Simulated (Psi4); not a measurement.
Run report: BH3, property calculation

System: BH3, SMILES [H]B([H])[H].
Method: M06-2X/def2-TZVPD, RKS (Psi4 1.11).

The geometry comes from this level: GFN2-xTB.

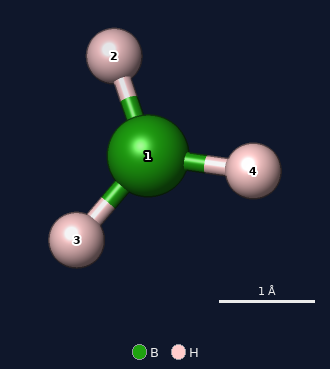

*The input geometry (ball-and-stick view, seen at a tilt; atoms are numbered from 1 in the order of the input).*

Bond lengths as drawn: B–H 1.16 Å.

Input (bh3.py)
```python
import psi4

psi4.set_memory(1600000000)
psi4.set_num_threads(1)
psi4.core.set_output_file('bh3.out', False)

m = psi4.geometry("""
B      0.00011338     0.00005669    -0.00264562
H      2.19939554    -0.05729650     0.02887502
H     -1.04944051     1.93396461    -0.03524339
H     -1.15008732    -1.87672481     0.00901399
units au
symmetry c1
""")

psi4.set_options({
    'basis': 'def2-TZVPD',
    'puream': True,
    'scf_type': 'pk',
    'dft_radial_points': 150,
    'dft_spherical_points': 974,
})

e, wfn = psi4.energy('M06-2X', molecule=m, return_wfn=True)
psi4.oeprop(wfn, 'DIPOLE', 'QUADRUPOLE', 'MULLIKEN_CHARGES', 'LOWDIN_CHARGES', title='M06-2X')
print(f'total energy {e:.8f} hartree = {e * 27.211386:.5f} eV')
```

Run as:
```bash
python bh3.py
```

What the program printed
```
=> Loading Basis Set <=

    Name: DEF2-TZVPD
    Role: ORBITAL
    Keyword: BASIS

         ---------------------------------------------------------
                                   SCF
                              RKS Reference
                        1 Threads,   1525 MiB Core
         ---------------------------------------------------------

  ==> Geometry <==

    Molecular point group: c1
    Full point group: C1

    Geometry (in Bohr), charge = 0, multiplicity = 1:

       Center              X                  Y                   Z               Mass
    ------------   -----------------  -----------------  -----------------  -----------------
         B            0.000033929611     0.000016286472    -0.000760026730    11.009305360000
         H            2.199316089611    -0.057336903528     0.030760613270     1.007825032230
         H           -1.049519960389     1.933924206472    -0.033357796730     1.007825032230
         H           -1.150166770389    -1.876765213528     0.010899583270     1.007825032230

  Running in c1 symmetry.

  Rotational constants: A =      8.22544  B =      8.21934  C =      4.11121 [cm^-1]
  Rotational constants: A = 246592.53475  B = 246409.58553  C = 123251.01012 [MHz]
  Nuclear repulsion =    7.603081915919781

  Charge       = 0
  Multiplicity = 1
  Electrons    = 8
  Nalpha       = 4
  Nbeta        = 4

  ==> Algorithm <==

  SCF Algorithm Type is PK.
  DIIS enabled.
  MOM disabled.
  Fractional occupation disabled.
  Guess Type is SAD.
  Energy threshold   = 1.00e-06
  Density threshold  = 1.00e-06
  Integral threshold = 1.00e-12

  ==> Primary Basis <==

  Basis Set: DEF2-TZVPD
    Blend: DEF2-TZVPD
    Number of shells: 28
    Number of basis functions: 64
    Number of Cartesian functions: 70
    Spherical Harmonics?: true
    Max angular momentum: 3

  ==> DFT Potential <==

   => LibXC <=

    Version 7.1.2

   => Composite Functional: M06-2X <=

    Deriv               =              1
    GGA                 =           TRUE
    Meta                =           TRUE

    Exchange Hybrid     =           TRUE
    MP2 Hybrid          =          FALSE

   => Exchange Functionals <=

    1.0000   XC_HYB_MGGA_X_M06_2X

   => Exact (HF) Exchange <=

    0.5400               HF

   => Correlation Functionals <=

    1.0000   XC_MGGA_C_M06_2X

   => LibXC Density Thresholds  <==

    XC_MGGA_C_M06_2X:  1.00E-12
    XC_HYB_MGGA_X_M06_2X:  1.00E-15

   => Molecular Quadrature <=

    Radial Scheme          =       TREUTLER
    Pruning Scheme         =           NONE
    Nuclear Scheme         =       TREUTLER

    Blocking Scheme        =         OCTREE
    BS radius alpha        =              1
    Pruning alpha          =              1
    Radial Points          =            150
    Spherical Points       =            974
    Total Points           =         566823
    Total Blocks           =           3973
    Max Points             =            256
    Max Functions          =             64
    Weights Tolerance      =       1.00E-15

  ==> Integral Setup <==

  Using in-core PK algorithm.
   Calculation information:
      Number of atoms:                   4
      Number of AO shells:              28
      Number of primitives:             43
      Number of atomic orbitals:        70
      Number of basis functions:        64

      Integral cutoff                 1.00e-12
      Number of threads:                 1

  Performing in-core PK
  Using 4328480 doubles for integral storage.
  We computed 82621 shell quartets total.
  Whereas there are 82621 unique shell quartets.

  ==> DiskJK: Disk-Based J/K Matrices <==

    J tasked:                  Yes
    K tasked:                  Yes
    wK tasked:                  No
    Memory [MiB]:              128
    Schwarz Cutoff:          1E-12

  Cached 33.4% of DFT collocation blocks in 0.848 [GiB].

  Minimum eigenvalue in the overlap matrix is 6.2762610328E-04.
  Reciprocal condition number of the overlap matrix is 8.7798003821E-05.
    Using symmetric orthogonalization.

  ==> Pre-Iterations <==

  SCF Guess: Superposition of Atomic Densities via on-the-fly atomic UHF (no occupation information).

   -------------------------
    Irrep   Nso     Nmo
   -------------------------
     A         64      64
   -------------------------
    Total      64      64
   -------------------------

  ==> Iterations <==

                        Total Energy        Delta E     RMS |[F,P]|

   @RKS iter SAD:   -26.00808234476481   -2.60081e+01   0.00000e+00
   @RKS iter   1:   -26.56278556009982   -5.54703e-01   3.51066e-03 DIIS/ADIIS
   @RKS iter   2:   -26.58877398768643   -2.59884e-02   1.44247e-03 DIIS/ADIIS
   @RKS iter   3:   -26.59429657540936   -5.52259e-03   1.07410e-04 DIIS/ADIIS
   @RKS iter   4:   -26.59432789710338   -3.13217e-05   7.75061e-06 DIIS
   @RKS iter   5:   -26.59432821633269   -3.19229e-07   9.90892e-07 DIIS
  Energy and wave function converged.

  ==> Post-Iterations <==

   Electrons on quadrature grid:
      Ntotal   =    7.9999999998 ; deviation = -1.832e-10

    Orbital Energies [Eh]
    ---------------------

    Doubly Occupied:

       1A     -7.049259     2A     -0.594422     3A     -0.416744
       4A     -0.416708

    Virtual:

       5A     -0.035934     6A      0.012900     7A      0.087544
       8A      0.087544     9A      0.102007    10A      0.102011
      11A      0.115266    12A      0.123102    13A      0.123105
      14A      0.156916    15A      0.173794    16A      0.259186
      17A      0.262383    18A      0.262406    19A      0.306368
      20A      0.313388    21A      0.313403    22A      0.314810
      23A      0.314822    24A      0.347807    25A      0.389907
      26A      0.419791    27A      0.419803    28A      0.568185
      29A      0.583393    30A      0.583402    31A      0.621471
      32A      0.621503    33A      0.741772    34A      0.921104
      35A      0.921203    36A      0.982765    37A      1.107013
      38A      1.199685    39A      1.199774    40A      1.505929
      41A      1.589208    42A      1.589235    43A      1.602453
      44A      1.822693    45A      1.822726    46A      1.876609
      47A      1.918288    48A      1.918302    49A      1.939002
      50A      1.991983    51A      1.992091    52A      2.176862
      53A      2.177331    54A      2.317222    55A      2.453650
      56A      2.454100    57A      2.959694    58A      2.959823
      59A      2.999727    60A      3.054634    61A      3.164991
      62A      3.165449    63A      3.637394    64A     14.740824

    Final Occupation by Irrep:
              A
    DOCC [     4 ]
    NA   [     4 ]
    NB   [     4 ]

  @RKS Final Energy:   -26.59432821633269

   => Energetics <=

    Nuclear Repulsion Energy =              7.6030819159197813
    One-Electron Energy =                 -49.4296605545826111
    Two-Electron Energy =                  17.7049022624358727
    DFT Exchange-Correlation Energy =      -2.4726518401057347
    Empirical Dispersion Energy =           0.0000000000000000
    VV10 Nonlocal Energy =                  0.0000000000000000
    Total Energy =                        -26.5943282163326913

Computation Completed

Properties will be evaluated at   0.000000,   0.000000,   0.000000 [a0]

Properties computed using the SCF density matrix

 Multipole Moments:

 ------------------------------------------------------------------------------------
     Multipole            Electronic (a.u.)      Nuclear  (a.u.)        Total (a.u.)
 ------------------------------------------------------------------------------------

 L = 1.  Multiply by 2.5417464519 to convert [e a0] to [Debye]
 Dipole X            :          0.0003685           -0.0002010            0.0001675
 Dipole Y            :          0.0002011           -0.0000965            0.0001046
 Dipole Z            :         -0.0060909            0.0045023           -0.0015887
 Magnitude           :                                                    0.0016009

 ------------------------------------------------------------------------------------

	total time  =         11 seconds =       0.18 minutes

Properties will be evaluated at   0.000000,   0.000000,   0.000000 [a0]

Properties computed using the M06-2X density matrix

 Multipole Moments:

 ------------------------------------------------------------------------------------
     Multipole            Electronic (a.u.)      Nuclear  (a.u.)        Total (a.u.)
 ------------------------------------------------------------------------------------

 L = 1.  Multiply by 2.5417464519 to convert [e a0] to [Debye]
 Dipole X            :          0.0003685           -0.0002010            0.0001675
 Dipole Y            :          0.0002011           -0.0000965            0.0001046
 Dipole Z            :         -0.0060909            0.0045023           -0.0015887
 Magnitude           :                                                    0.0016009

 L = 2.  Multiply by 1.3450342976 to convert [e a0^2] to [Debye ang]
 Quadrupole XX       :        -14.1037854            7.2613670           -6.8424184
 Quadrupole XY       :         -0.0030357            0.0027990           -0.0002367
 Quadrupole XZ       :         -0.1096507            0.0901255           -0.0195252
 Quadrupole YY       :        -14.1079551            7.2655980           -6.8423571
 Quadrupole YZ       :          0.1055079           -0.0867312            0.0187767
 Quadrupole ZZ       :         -5.2723741            0.0021806           -5.2701935
 Traceless XX        :         -2.9424139            2.4183185           -0.5240954
 Traceless YY        :         -2.9465835            2.4225495           -0.5240341
 Traceless ZZ        :          5.8889974           -4.8408679            1.0481295

 ------------------------------------------------------------------------------------
  Mulliken Charges: (a.u.)
   Center  Symbol    Alpha    Beta     Spin     Total
       1     B     2.53653  2.53653  0.00000 -0.07305
       2     H     0.48782  0.48782  0.00000  0.02436
       3     H     0.48782  0.48782  0.00000  0.02435
       4     H     0.48783  0.48783  0.00000  0.02434

   Total alpha =  4.00000, Total beta =  4.00000, Total charge =  0.00000

  Lowdin Charges: (a.u.)
   Center  Symbol    Alpha    Beta     Spin     Total
       1     B     2.43032  2.43032  0.00000  0.13935
       2     H     0.52328  0.52328  0.00000 -0.04657
       3     H     0.52324  0.52324  0.00000 -0.04648
       4     H     0.52316  0.52316  0.00000 -0.04631

  Total alpha =  4.00000, Total beta =  4.00000, Total charge =  0.00000
```

Standard output
```
total energy -26.59432822 hartree = -723.66853 eV
```

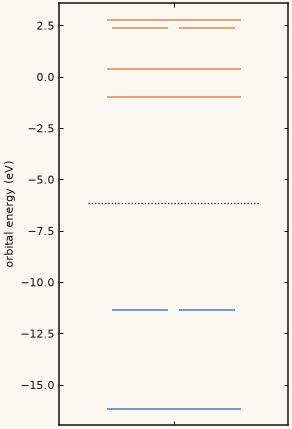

*Orbital energies near the frontier; the dotted line parts filled from empty levels, and levels within 0.02 eV of each other stand side by side.*

Highest filled −11.34 eV, lowest empty −0.98 eV, 10.36 eV apart.

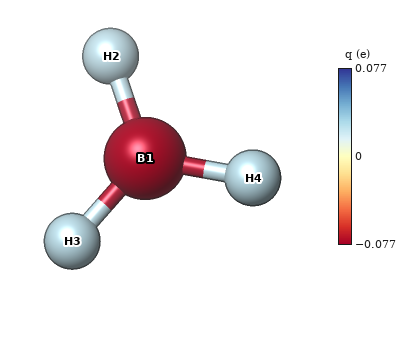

*Mulliken charges, as the colour of each atom (ball-and-stick view, seen at a tilt; atoms are numbered from 1 in the order of the input).*

By element: B −0.07 and H +0.02 e.

Key numbers

```tsv
quantity	value
outcome	converged
total energy	−26.594328 hartree
basis functions	64
HOMO	−11.34 eV
LUMO	−0.98 eV
dipole moment	0.00 D
hardware	1 thread of Intel Xeon (Granite Rapids), 64 GiB of memory available, shared host
wall time	12 s
peak memory	1.2 GiB
```
